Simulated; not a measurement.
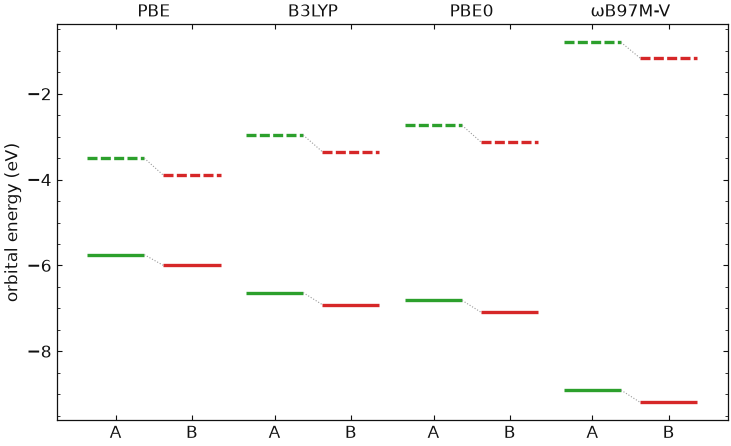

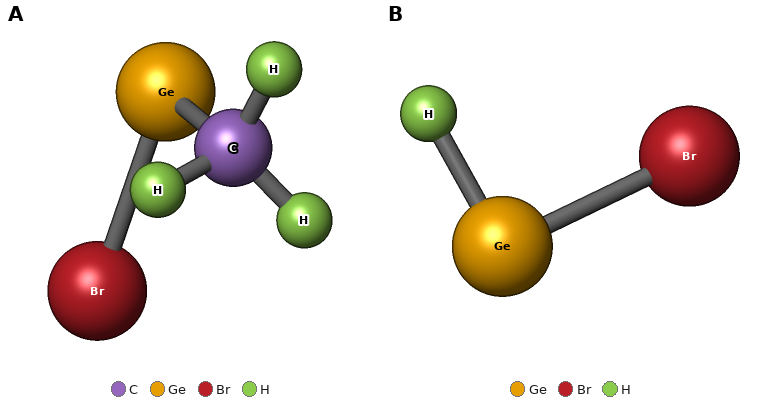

One change: A, CH₃BrGe (SMILES [CH3][Ge][Br]), becomes B, GeHBr (SMILES [GeH][Br]). CH₃ on Ge is replaced by H. HOMO (solid) and LUMO (dashed) computed in def2-TZVPP at PBE0-D4/def2-TZVP geometries, both minima by their frequencies, gas phase.

**What does the change do to HOMO and LUMO?**

PBE: the HOMO falls by 0.25 eV, the LUMO falls by 0.40 eV, and the separation goes from 2.25 to 2.10 eV. B3LYP: the HOMO falls by 0.28 eV, the LUMO falls by 0.39 eV, and the separation goes from 3.67 to 3.57 eV. PBE0: the HOMO falls by 0.28 eV, the LUMO falls by 0.39 eV, and the separation goes from 4.08 to 3.97 eV. ωB97M-V: the HOMO falls by 0.28 eV, the LUMO falls by 0.37 eV, and the separation goes from 8.11 to 8.02 eV.

**Do the functionals agree on the effect?**

They agree on the direction for both levels; the HOMO shift lies between −0.28 and −0.25 eV and the LUMO shift between −0.40 and −0.37 eV, while the separations themselves differ by up to 5.9 eV between functionals.
